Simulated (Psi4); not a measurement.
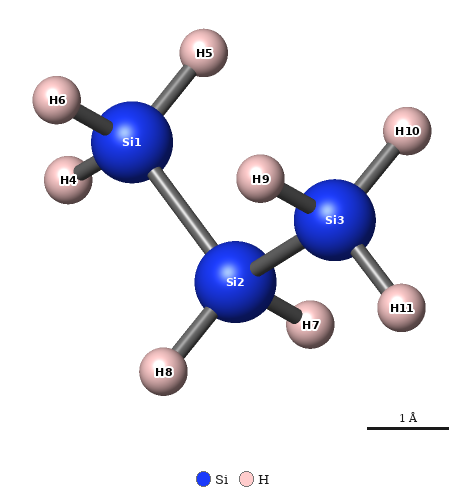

Fig. 1: The input geometry (ball-and-stick view, seen at a tilt; atoms are numbered from 1 in the order of the input).

## Energy and gradient calculation, with input and output: Si3H8 (part 1 of 2)

Si3H8, multiplicity 3, computed with HSE06/6-31G*, UKS (Psi4 1.11).

The geometry is that of the parent species in another charge or spin state. The geometry comes from this level: PBE0-D4/def2-TZVP.

The input (input.json)
```
{
  "schema_name": "qcschema_input",
  "schema_version": 1,
  "molecule": {
    "schema_name": "qcschema_molecule",
    "schema_version": 2,
    "symbols": ["Si", "Si", "Si", "H", "H", "H", "H", "H", "H", "H", "H"],
    "geometry": [-2.4426033, 2.58274539, -0.99261644, -0.87413061, -1.5255759, -0.55996365, 3.08390075, -1.46340391, 1.40359408, -4.96213734, 2.58461622, -2.23955222, -0.66901974, 4.12043443, -2.53992419, -2.688211, 3.77962232, 1.53944649, -0.64893195, -2.72150798, -3.0994532, -2.66523193, -3.0628681, 0.97583567, 2.86473032, -0.29279417, 3.95034018, 4.88271216, 0.0600555, -0.12859586, 4.11886596, -4.0613238, 1.69087024],
    "molecular_charge": 0,
    "molecular_multiplicity": 3,
    "fix_symmetry": "c1"
  },
  "driver": "gradient",
  "model": {
    "method": "hse06",
    "basis": "6-31G*"
  },
  "keywords": {
    "reference": "uks",
    "puream": true,
    "e_convergence": 1e-09,
    "d_convergence": 1e-08,
    "scf_type": "pk",
    "dft_radial_points": 99,
    "dft_spherical_points": 590,
    "maxiter": 100,
    "scf_properties": ["LOWDIN_CHARGES", "DIPOLE", "QUADRUPOLE"]
  }
}
```

Launched with:
```bash
psi4 --qcschema input.json -n 1 --memory 2200MB
```

Output
```
Psi4 1.11 release

gradient() will perform analytic gradient computation.

   => Loading Basis Set <=

    Name: 6-31G*
    Role: ORBITAL
    Keyword: BASIS

         ---------------------------------------------------------
                                   SCF
                              UKS Reference
                        1 Threads,   2098 MiB Core
         ---------------------------------------------------------

  ==> Geometry <==

    Molecular point group: c1
    Full point group: C1

    Geometry (in Bohr), charge = 0, multiplicity = 3:

       Center              X                  Y                   Z               Mass
    ------------   -----------------  -----------------  -----------------  -----------------
         SI          -2.374344494224     2.701838495648    -0.948938972338    27.976926534650
         SI          -0.805871804224    -1.406482794352    -0.516286182338    27.976926534650
         SI           3.152159555776    -1.344310804352     1.447271547662    27.976926534650
         H           -4.893878534224     2.703709325648    -2.195874752338     1.007825032230
         H           -0.600760934224     4.239527535648    -2.496246722338     1.007825032230
         H           -2.619952194224     3.898715425648     1.583123957662     1.007825032230
         H           -0.580673144224    -2.602414874352    -3.055775732338     1.007825032230
         H           -2.596973124224    -2.943774994352     1.019513137662     1.007825032230
         H            2.932989125776    -0.173701064352     3.994017647662     1.007825032230
         H            4.950970965776     0.179148605648    -0.084918392338     1.007825032230
         H            4.187124765776    -3.942230694352     1.734547707662     1.007825032230

  Running in c1 symmetry.

  Rotational constants: A =      0.30340  B =      0.06740  C =      0.05852 [cm^-1]
  Rotational constants: A =   9095.55754  B =   2020.46162  C =   1754.38262 [MHz]
  Nuclear repulsion =  193.117837226625369

  Charge       = 0
  Multiplicity = 3
  Electrons    = 50
  Nalpha       = 26
  Nbeta        = 24

  ==> Algorithm <==

  SCF Algorithm Type is PK.
  DIIS enabled.
  MOM disabled.
  Fractional occupation disabled.
  Guess Type is SAD.
  Energy threshold   = 1.00e-09
  Density threshold  = 1.00e-08
  Integral threshold = 1.00e-12

  ==> Primary Basis <==

  Basis Set: 6-31G*
    Blend: 6-31G*
    Number of shells: 40
    Number of basis functions: 70
    Number of Cartesian functions: 73
    Spherical Harmonics?: true
    Max angular momentum: 2

  ==> DFT Potential <==

   => LibXC <=

    Version 7.1.2

   => Composite Functional: HSE06 <=

    HSE06 Hyb-GGA Exchange-Correlation Functional

    Deriv               =              1
    GGA                 =           TRUE
    Meta                =          FALSE

    Exchange Hybrid     =           TRUE
    MP2 Hybrid          =          FALSE

   => Exchange Functionals <=

    1.0000   short-range part of the PBE (default w=0 gives PBEh) [omega = 0.1100]
    -0.2500   short-range part of the PBE (default w=0 gives PBEh) [omega = 0.1100]

   => Exact (HF) Exchange <=

    -0.2500            HF,LR [omega = 0.1100]
    0.2500               HF

   => Correlation Functionals <=

    1.0000   Perdew, Burke & Ernzerhof

   => LibXC Density Thresholds  <==

    XC_HYB_GGA_XC_HSE06:  1.00E-15

   => Molecular Quadrature <=

    Radial Scheme          =       TREUTLER
    Pruning Scheme         =           NONE
    Nuclear Scheme         =       TREUTLER

    Blocking Scheme        =         OCTREE
    BS radius alpha        =              1
    Pruning alpha          =              1
    Radial Points          =             99
    Spherical Points       =            590
    Total Points           =         607948
    Total Blocks           =           4289
    Max Points             =            256
    Max Functions          =             68
    Weights Tolerance      =       1.00E-15

  ==> Integral Setup <==

  Using in-core PK algorithm.
   Calculation information:
      Number of atoms:                  11
      Number of AO shells:              40
      Number of primitives:            113
      Number of atomic orbitals:        73
      Number of basis functions:        70

      Integral cutoff                 1.00e-12
      Number of threads:                 1

  Performing in-core PK
  Using 9266565 doubles for integral storage.
  We computed 293415 shell quartets total.
  Whereas there are 336610 unique shell quartets.

  Computing range-separated integrals for PK
  We computed 293415 wK shell quartets total.
  Whereas there are 336610 wK unique shell quartets.

  ==> DiskJK: Disk-Based J/K Matrices <==

    J tasked:                  Yes
    K tasked:                  Yes
    wK tasked:                 Yes
    Omega:               1.100E-01
    Memory [MiB]:              593
    Schwarz Cutoff:          1E-12

  Cached 100.0% of DFT collocation blocks in 0.957 [GiB].

  Minimum eigenvalue in the overlap matrix is 5.1381257019E-03.
  Reciprocal condition number of the overlap matrix is 1.1563641328E-03.
    Using symmetric orthogonalization.

  ==> Pre-Iterations <==

  SCF Guess: Superposition of Atomic Densities via on-the-fly atomic UHF (no occupation information).

   -------------------------
    Irrep   Nso     Nmo
   -------------------------
     A         70      70
   -------------------------
    Total      70      70
   -------------------------

  ==> Iterations <==

                        Total Energy        Delta E     RMS |[F,P]|

   @UKS iter SAD:  -872.31621618427027   -8.72316e+02   0.00000e+00
   @UKS iter   1:  -872.59059751287168   -2.74381e-01   3.73585e-03 DIIS/ADIIS
   @UKS iter   2:  -872.61516611509660   -2.45686e-02   3.12274e-03 DIIS/ADIIS
   @UKS iter   3:  -872.65559562369390   -4.04295e-02   4.58163e-04 DIIS/ADIIS
   @UKS iter   4:  -872.65652718380079   -9.31560e-04   1.26101e-04 DIIS/ADIIS
   @UKS iter   5:  -872.65660831673381   -8.11329e-05   3.24249e-05 DIIS
   @UKS iter   6:  -872.65661748513628   -9.16840e-06   1.15256e-05 DIIS
   @UKS iter   7:  -872.65661903845842   -1.55332e-06   3.59744e-06 DIIS
   @UKS iter   8:  -872.65661931581315   -2.77355e-07   1.78669e-06 DIIS
   @UKS iter   9:  -872.65661936545109   -4.96379e-08   6.65490e-07 DIIS
   @UKS iter  10:  -872.65661936100366    4.44743e-09   7.09572e-07 DIIS
   @UKS iter  11:  -872.65661936561435   -4.61068e-09   1.00174e-07 DIIS
   @UKS iter  12:  -872.65661936483991    7.74435e-10   2.36348e-08 DIIS
   @UKS iter  13:  -872.65661936482456    1.53477e-11   6.56050e-09 DIIS
  Energy and wave function converged.

  ==> Post-Iterations <==

   Electrons on quadrature grid:
      Nalpha   =   26.0000010106 ; deviation = 1.011e-06
      Nbeta    =   23.9999990484 ; deviation = -9.516e-07
      Ntotal   =   50.0000000590 ; deviation = 5.901e-08

   @Spin Contamination Metric:   4.613194189E-03
   @S^2 Expected:                2.000000000E+00
   @S^2 Observed:                2.004613194E+00
   @S   Expected:                1.000000000E+00
   @S   Observed:                1.000000000E+00

    Orbital Energies [Eh]
    ---------------------

    Alpha Occupied:

       1A    -66.259797     2A    -66.244098     3A    -66.244088
       4A     -5.341057     5A     -5.326606     6A     -5.326586
       7A     -3.679660     8A     -3.671194     9A     -3.670991
      10A     -3.662916    11A     -3.662908    12A     -3.657505
      13A     -3.657502    14A     -3.657407    15A     -3.657404
      16A     -0.613046    17A     -0.557291    18A     -0.504979
      19A     -0.384943    20A     -0.373884    21A     -0.360624
      22A     -0.356461    23A     -0.345381    24A     -0.330482
      25A     -0.325378    26A     -0.061142

    Alpha Virtual:

      27A     -0.015317    28A     -0.013228    29A     -0.002116
      30A      0.014087    31A      0.056248    32A      0.058603
      33A      0.095297    34A      0.104305    35A      0.112248
      36A      0.155167    37A      0.169360    38A      0.201397
      39A      0.212389    40A      0.224208    41A      0.233661
      42A      0.235745    43A      0.249015    44A      0.266525
      45A      0.274313    46A      0.421988    47A      0.432374
      48A      0.459207    49A      0.476173    50A      0.550040
      51A      0.583810    52A      0.591864    53A      0.620929
      54A      0.653188    55A      0.661904    56A      0.663402
      57A      0.679856    58A      0.685416    59A      0.691575
      60A      0.721386    61A      0.780589    62A      0.882926
      63A      1.038755    64A      1.117698    65A      1.118957
      66A      1.140574    67A      1.142220    68A      1.156078
      69A      1.176636    70A      1.178328

    Beta Occupied:

       1A    -66.257313     2A    -66.242254     3A    -66.242244
       4A     -5.337707     5A     -5.324018     6A     -5.323999
       7A     -3.672028     8A     -3.669002     9A     -3.667773
      10A     -3.657629    11A     -3.657612    12A     -3.655784
      13A     -3.655780    14A     -3.655034    15A     -3.655032
      16A     -0.579507    17A     -0.533314    18A     -0.491626
      19A     -0.377582    20A     -0.351847    21A     -0.350336
      22A     -0.342610    23A     -0.342410    24A     -0.303976

    Beta Virtual:

      25A     -0.240094    26A     -0.000657    27A      0.000733
      28A      0.010818    29A      0.012490    30A      0.029979
      31A      0.070083    32A      0.077521    33A      0.106281
      34A      0.121424    35A      0.124509    36A      0.165445
      37A      0.183293    38A      0.208465    39A      0.225840
      40A      0.234567    41A      0.241599    42A      0.243143
      43A      0.261819    44A      0.290782    45A      0.297738
      46A      0.439016    47A      0.445128    48A      0.480683
      49A      0.500116    50A      0.574931    51A      0.606619
      52A      0.616029    53A      0.640512    54A      0.664379
      55A      0.672432    56A      0.673383    57A      0.693665
      58A      0.698493    59A      0.701192    60A      0.748350
      61A      0.797481    62A      0.902425    63A      1.045349
      64A      1.124401    65A      1.141429    66A      1.145654
      67A      1.160718    68A      1.172051    69A      1.179706
      70A      1.191227

    Final Occupation by Irrep:
              A
    DOCC [    24 ]
    SOCC [     2 ]
    NA   [    26 ]
    NB   [    24 ]

  @UKS Final Energy:  -872.65661936482456

   => Energetics <=
```

The Psi4 run behind this (11 atoms in its input) took 3.2 min (wall time) on one thread of Intel Xeon Platinum 8175M (Skylake/Cascade Lake). The host was shared, so the time is rough.
